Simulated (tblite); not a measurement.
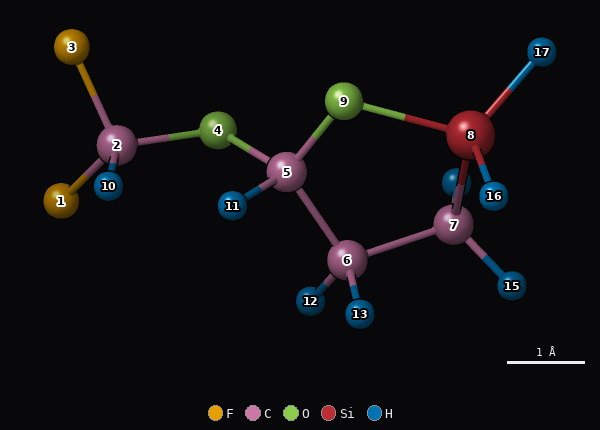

The input geometry (ball-and-stick view, seen at a tilt; atoms are numbered from 1 in the order of the input). Bond lengths as drawn: C–C 1.48 to 1.51 Å, C–F 1.39 to 1.41 Å, C–H 1.09 to 1.14 Å, C–O 1.35 to 1.40 Å, C–Si 1.90 Å, H–Si 1.44 to 1.47 Å and O–Si 1.71 Å.

# C4H8F2O2Si: geometry relaxation

System: C4H8F2O2Si.
Method: GFN2-xTB geometry optimisation, gas phase (tblite 0.8.0).

It belongs to a series of runs on one base structure; here: constitutional isomer.

**Input file**
```
{"job": {"kind": "relax", "xc": "GFN2-xTB", "basis": "xTB"}, "charge": 0, "multiplicity": 1}
F      3.297900    -0.745900    -0.860300
C      2.638000     0.211400    -0.090300
F      3.542800     0.699100     0.877100
O      1.560300    -0.309200     0.596300
C      0.359000     0.331700     0.255800
C     -0.606300    -0.539200    -0.457800
C     -1.656700    -1.036800     0.503900
Si    -1.837000     0.608500     1.431700
O     -0.195400     1.049600     1.261400
H      2.363600     1.027800    -0.768700
H      0.706600     1.093600    -0.512800
H     -0.138400    -1.397000    -0.985700
H     -1.159800     0.091900    -1.184000
H     -1.317600    -1.836300     1.168900
H     -2.628800    -1.224900     0.008800
H     -2.624500     1.532500     0.610000
H     -2.310500     0.455400     2.785300
```

The first line tells a small driver script what to run in tblite; the rest is the geometry in Å.

Launch command:
```bash
OMP_NUM_THREADS=1 python <driver script> task.json out
```

**Output**
```
step      E/eV     max force
  0    -870.84114    2.605
  1    -871.17599    0.893
  2    -871.26219    0.681
  3    -871.32584    0.719
  4    -871.38323    0.593
  5    -871.42450    0.481
  6    -871.46130    0.399
  7    -871.49564    0.486
  8    -871.52230    0.468
  9    -871.54003    0.322
 10    -871.55298    0.232
 11    -871.56390    0.281
 12    -871.57363    0.225
 13    -871.58011    0.218
 14    -871.58431    0.206
 15    -871.58876    0.189
 16    -871.59459    0.244
 17    -871.60122    0.238
 18    -871.60727    0.245
 19    -871.61280    0.244
 20    -871.61925    0.217
 21    -871.62751    0.239
 22    -871.63720    0.233
 23    -871.64650    0.191
 24    -871.65386    0.220
 25    -871.66092    0.259
 26    -871.66977    0.286
 27    -871.67968    0.256
 28    -871.68932    0.248
 29    -871.69799    0.259
 30    -871.70594    0.255
 31    -871.71322    0.240
 32    -871.71566    0.250
 33    -871.72335    0.183
 34    -871.72701    0.126
 35    -871.73210    0.135
 36    -871.73476    0.144
 37    -871.73819    0.145
 38    -871.74138    0.140
 39    -871.74459    0.125
 40    -871.74737    0.117
 41    -871.74976    0.121
 42    -871.75173    0.098
 43    -871.75357    0.110
 44    -871.75531    0.109
 45    -871.75690    0.088
 46    -871.75816    0.089
 47    -871.75944    0.073
 48    -871.76051    0.071
 49    -871.76145    0.070
 50    -871.76224    0.086
 51    -871.76299    0.064
 52    -871.76347    0.046
 53    -871.76380    0.048
 54    -871.76415    0.053
 55    -871.76464    0.067
 56    -871.76520    0.056
 57    -871.76572    0.050
 58    -871.76623    0.051
 59    -871.76696    0.062
 60    -871.76826    0.097
 61    -871.77062    0.128
 62    -871.77419    0.168
 63    -871.77816    0.202
 64    -871.78252    0.191
 65    -871.78596    0.184
 66    -871.78792    0.158
 67    -871.79025    0.208
 68    -871.79258    0.126
 69    -871.79561    0.110
 70    -871.79720    0.105
 71    -871.80023    0.145
 72    -871.80332    0.138
 73    -871.80498    0.242
 74    -871.80853    0.121
 75    -871.81125    0.101
 76    -871.81427    0.101
 77    -871.81671    0.122
 78    -871.81978    0.145
 79    -871.82244    0.171
 80    -871.82234    0.352
 81    -871.82610    0.134
 82    -871.82793    0.088
 83    -871.83101    0.097
 84    -871.83416    0.284
 85    -871.83837    0.127
 86    -871.84176    0.139
 87    -871.84705    0.452
 88    -871.85591    0.240
 89    -871.86121    0.193
 90    -871.86157    0.689
 91    -871.87723    0.170
 92    -871.88336    0.156
 93    -871.89213    0.253
 94    -871.89625    0.152
 95    -871.89973    0.128
 96    -871.90511    0.157
 97    -871.90718    0.106
 98    -871.90893    0.096
 99    -871.91080    0.072
100    -871.91194    0.106
101    -871.91294    0.075
102    -871.91399    0.055
103    -871.91469    0.053
104    -871.91516    0.050
105    -871.91541    0.050
106    -871.91561    0.035
107    -871.91581    0.028
108    -871.91596    0.024
109    -871.91604    0.020
110    -871.91610    0.019
111    -871.91615    0.018
112    -871.91623    0.019
113    -871.91637    0.023
114    -871.91658    0.029
115    -871.91687    0.028
116    -871.91714    0.025
117    -871.91729    0.019
118    -871.91735    0.018
119    -871.91740    0.016
120    -871.91747    0.013
121    -871.91753    0.014
122    -871.91758    0.013
123    -871.91760    0.014
124    -871.91764    0.014
125    -871.91769    0.014
126    -871.91776    0.018
127    -871.91784    0.026
128    -871.91792    0.028
129    -871.91801    0.023
130    -871.91810    0.020
131    -871.91819    0.019
132    -871.91824    0.016
133    -871.91828    0.013
134    -871.91832    0.015
135    -871.91836    0.014
136    -871.91840    0.016
137    -871.91844    0.018
138    -871.91850    0.023
139    -871.91859    0.034
140    -871.91875    0.048
141    -871.91899    0.059
142    -871.91930    0.057
143    -871.91965    0.049
144    -871.92001    0.044
145    -871.92006    0.114
146    -871.92052    0.031
147    -871.92071    0.024
148    -871.92098    0.039
149    -871.92105    0.026
150    -871.92115    0.018
151    -871.92118    0.015
152    -871.92122    0.013
153    -871.92125    0.015
154    -871.92127    0.012
155    -871.92128    0.008
```

**Trajectory as extended XYZ (Å, eV, eV/Å), 6 of the 156 frames kept, from step=0 to step=155**
```
17
Properties=species:S:1:pos:R:3:forces:R:3 step=0 energy=-870.84114
F     3.2979   -0.7459   -0.8603   -0.6710   1.0530   1.2650
C     2.6380    0.2114   -0.0903    0.7880  -1.1510   1.7830
F     3.5428    0.6991    0.8771   -0.7490  -0.7680  -1.6090
O     1.5603   -0.3092    0.5963    1.4770   0.2890  -0.8680
C     0.3590    0.3317    0.2558    1.1020   1.7370  -1.5980
C    -0.6063   -0.5392   -0.4578   -1.2050  -1.6810  -1.3780
C    -1.6567   -1.0368    0.5039   -0.9720   0.7330   0.6410
Si   -1.8370    0.6085    1.4317    0.6960   0.3580   0.3220
O    -0.1954    1.0496    1.2614   -1.6530  -0.5530   0.8690
H     2.3636    1.0278   -0.7687    0.3540   0.1280  -0.0010
H     0.7066    1.0936   -0.5128   -0.6360  -0.0940   0.3190
H    -0.1384   -1.3970   -0.9857    0.0790   0.6780   0.1450
H    -1.1598    0.0919   -1.1840    0.5440  -0.3600   0.0660
H    -1.3176   -1.8363    1.1689   -0.2290  -0.0120  -0.4910
H    -2.6288   -1.2249    0.0088    0.8070  -0.6150   0.1970
H    -2.6245    1.5325    0.6100    0.0480   0.0860   0.1080
H    -2.3105    0.4554    2.7853    0.2210   0.1720   0.2300
17
Properties=species:S:1:pos:R:3:forces:R:3 step=31 energy=-871.71322
F     3.1712   -0.8078   -0.6164    0.0050   0.0170   0.0730
C     2.6293    0.2220    0.0932   -0.0870  -0.0150   0.0250
F     3.4760    0.4379    1.1160   -0.0030  -0.0230  -0.0910
O     1.4159   -0.1063    0.5548   -0.0910  -0.0140  -0.0270
C     0.2667    0.4941   -0.0481   -0.0810   0.0190  -0.0390
C    -0.6576   -0.6003   -0.6215    0.0090   0.0610   0.0460
C    -1.6921   -0.9547    0.4540    0.1470  -0.1550  -0.1100
Si   -1.7879    0.6164    1.5174    0.1160  -0.0580  -0.0750
O    -0.3939    1.2478    0.8949    0.0200   0.0540  -0.0380
H     2.6412    1.1039   -0.5786    0.0510   0.0350   0.0890
H     0.6264    1.1768   -0.8387   -0.0740  -0.0560   0.0110
H    -0.0396   -1.4562   -0.9146   -0.1710   0.1450   0.0180
H    -1.1568   -0.1968   -1.5083    0.0880  -0.0440   0.1270
H    -1.3162   -1.7805    1.0505    0.0010  -0.1250   0.0550
H    -2.6297   -1.2764    0.0087    0.0290  -0.0050  -0.0310
H    -2.8961    1.4738    1.1237   -0.0270   0.1530  -0.0190
H    -1.6639    0.4182    2.9526    0.0670   0.0120  -0.0150
17
Properties=species:S:1:pos:R:3:forces:R:3 step=62 energy=-871.77419
F     3.0619   -0.7006   -0.5741   -0.0370   0.0430   0.1060
C     2.5202    0.2332    0.2677   -0.0750   0.0250  -0.0650
F     3.2806    0.2040    1.3731   -0.0930  -0.0230  -0.0990
O     1.2499   -0.0681    0.5717    0.0560  -0.0950   0.0760
C     0.2086    0.5075   -0.2259    0.0810  -0.1050   0.0060
C    -0.7138   -0.6100   -0.7131   -0.0060  -0.0440   0.0170
C    -1.6112   -0.9829    0.4668   -0.0320  -0.0060   0.0590
Si   -1.6532    0.6388    1.4738   -0.0240  -0.0940   0.0800
O    -0.5161    1.3883    0.5371    0.1410   0.0910  -0.0070
H     2.6456    1.2114   -0.2341    0.0760   0.0470   0.0490
H     0.6814    1.0451   -1.0563   -0.0520   0.1300  -0.0870
H    -0.1241   -1.4557   -1.0614    0.0310   0.0160  -0.0750
H    -1.2930   -0.2040   -1.5439   -0.0490  -0.0650   0.0450
H    -1.1444   -1.7813    1.0430   -0.0170   0.0210  -0.0080
H    -2.5773   -1.3506    0.1299    0.0120   0.0090  -0.0220
H    -2.8471    1.4577    1.3430   -0.0130   0.0470  -0.0520
H    -1.1751    0.4791    2.8424    0.0000   0.0030  -0.0230
17
Properties=species:S:1:pos:R:3:forces:R:3 step=93 energy=-871.89213
F     3.4334    0.2132   -0.4307   -0.1980   0.0440   0.1520
C     2.3812    0.2724    0.4393    0.0930   0.0200  -0.0230
F     2.8293   -0.3096    1.5723   -0.0350   0.1210  -0.1300
O     1.3276   -0.4238   -0.0310    0.2260   0.0870   0.0690
C     0.2280    0.3316   -0.5254    0.0350   0.0100   0.0210
C    -0.8688   -0.6927   -0.7978   -0.0540  -0.0010   0.0760
C    -1.5373   -0.9724    0.5513   -0.1000  -0.0390   0.0440
Si   -1.3745    0.7129    1.4297    0.0340   0.0080  -0.0100
O    -0.1818    1.2583    0.4098   -0.1120  -0.0040   0.0340
H     2.1722    1.3434    0.6473    0.0330  -0.2410  -0.0360
H     0.5297    0.8720   -1.4353    0.0840   0.0190   0.0250
H    -0.4065   -1.5703   -1.2535   -0.1540   0.0400   0.0560
H    -1.5813   -0.2429   -1.4893   -0.0080  -0.0680  -0.0150
H    -0.9947   -1.7522    1.0952   -0.1050   0.1150  -0.1460
H    -2.5678   -1.3036    0.4200    0.1420  -0.0790  -0.0150
H    -2.5161    1.6073    1.2357    0.0860  -0.0270  -0.0050
H    -0.8799    0.6685    2.8018    0.0330  -0.0050  -0.1000
17
Properties=species:S:1:pos:R:3:forces:R:3 step=124 energy=-871.91764
F     3.3450    0.3378   -0.4357   -0.0130   0.0040   0.0010
C     2.3467    0.3166    0.4887    0.0020  -0.0050   0.0040
F     2.8866   -0.2378    1.5868    0.0010   0.0010  -0.0100
O     1.3106   -0.4365    0.0721    0.0030   0.0060  -0.0020
C     0.2416    0.2879   -0.5340   -0.0020  -0.0010   0.0070
C    -0.8707   -0.7218   -0.8096    0.0000  -0.0030  -0.0030
C    -1.5873   -0.9577    0.5218   -0.0010  -0.0010  -0.0070
Si   -1.3268    0.7048    1.4184    0.0070  -0.0060   0.0010
O    -0.2183    1.2667    0.3208    0.0030  -0.0060   0.0010
H     2.0784    1.3631    0.7157    0.0070  -0.0010   0.0080
H     0.6141    0.7759   -1.4473   -0.0040  -0.0070   0.0040
H    -0.4414   -1.6303   -1.2275    0.0030   0.0020   0.0070
H    -1.5493   -0.2773   -1.5376   -0.0030   0.0010   0.0070
H    -1.1003   -1.7671    1.0646   -0.0020   0.0050  -0.0070
H    -2.6216   -1.2512    0.3613    0.0030   0.0070  -0.0030
H    -2.4071    1.6776    1.3503   -0.0070  -0.0060  -0.0050
H    -0.7072    0.5612    2.7307    0.0030   0.0100  -0.0030
17
Properties=species:S:1:pos:R:3:forces:R:3 step=155 energy=-871.92128
F     3.2213    0.5098   -0.5495    0.0030   0.0020  -0.0030
C     2.3679    0.3032    0.4919    0.0020  -0.0020   0.0010
F     3.0753   -0.3584    1.4175    0.0030  -0.0050   0.0050
O     1.3173   -0.4552    0.1210    0.0010   0.0000  -0.0010
C     0.2596    0.2685   -0.5036    0.0000   0.0000   0.0010
C    -0.8547   -0.7362   -0.7887   -0.0020  -0.0010   0.0000
C    -1.6053   -0.9458    0.5276   -0.0020  -0.0020   0.0020
Si   -1.3660    0.7339    1.3961   -0.0010  -0.0020  -0.0030
O    -0.2051    1.2582    0.3372    0.0010   0.0050   0.0000
H     2.0916    1.2946    0.8926   -0.0020   0.0040  -0.0010
H     0.6478    0.7457   -1.4156   -0.0030   0.0030  -0.0010
H    -0.4225   -1.6544   -1.1814    0.0020  -0.0030   0.0010
H    -1.5132   -0.2990   -1.5389    0.0000   0.0050  -0.0010
H    -1.1352   -1.7473    1.0957   -0.0010   0.0020   0.0070
H    -2.6363   -1.2377    0.3455   -0.0020  -0.0020  -0.0020
H    -2.4469    1.6992    1.2548    0.0010  -0.0020  -0.0010
H    -0.8026    0.6330    2.7374    0.0010  -0.0020  -0.0050
```

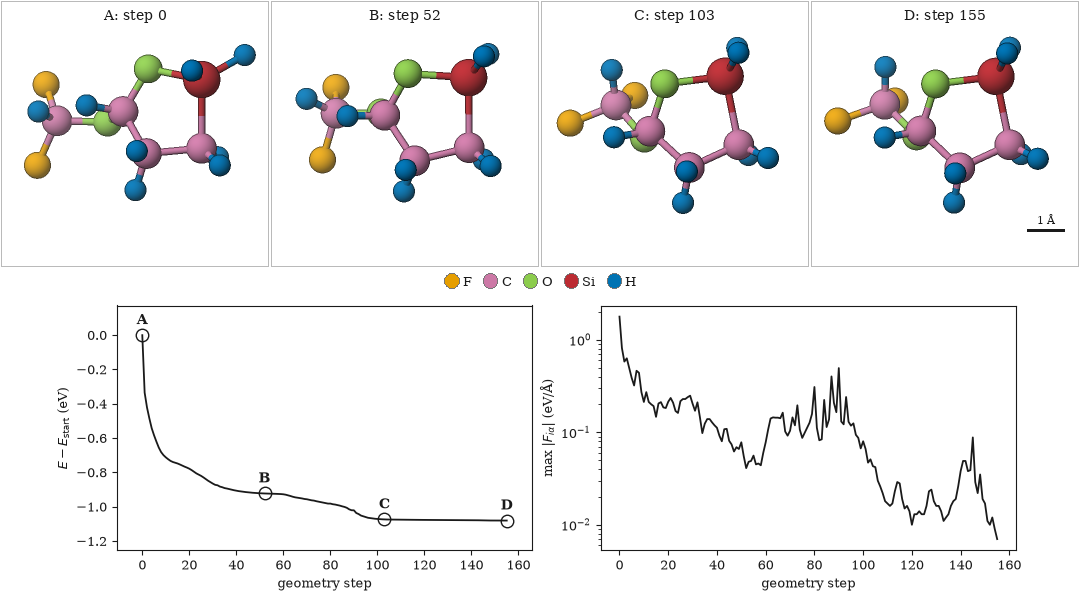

Frames of the relaxation (ball-and-stick view, seen at a tilt) above the curves, on which the letters mark them (steps are counted from 0).

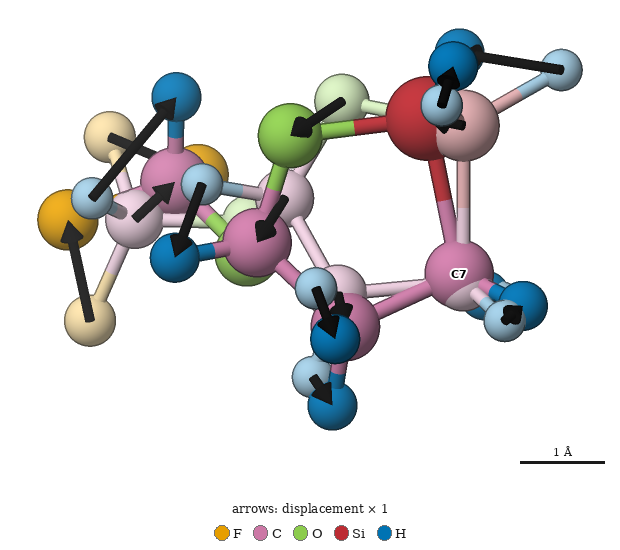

Start (faint) and end (solid) with the displacements as black arrows, at true length (ball-and-stick view, seen at a tilt). The two geometries are laid on each other by the best rigid fit. The energy falls by 1.080 eV in 155 geometry steps. Largest force component: 1.8 eV/Å at the start, 0.007 eV/Å at the end. H10 moves most after the best rigid fit: 1.68 Å. Largest moves by element: H 1.68 Å, F 1.31 Å, O 1.00 Å, C 0.78 Å, Si 0.48 Å. Distances before and after: C2–F3 1.412 → 1.340 Å, Si8–O9 1.708 → 1.656 Å, C5–C6 1.483 → 1.527 Å, C5–H11 1.137 → 1.100 Å. Among the angles that change: Si8–C7–H15 106.4° → 115.6°, C7–Si8–H16 108.9° → 116.5°, H14–C7–H15 114.8° → 107.4°. (Atoms are counted from 1 in the order of the input.)

**Key numbers**

| quantity | value |
| --- | --- |
| outcome | converged |
| total energy | −871.9213 eV |
| hardware | 1 CPU thread, shared host |
| wall time | 0.94 s |
| peak memory | 0.18 GiB |

Hardware: one thread of Arm Neoverse V2. The machine was shared with other jobs.
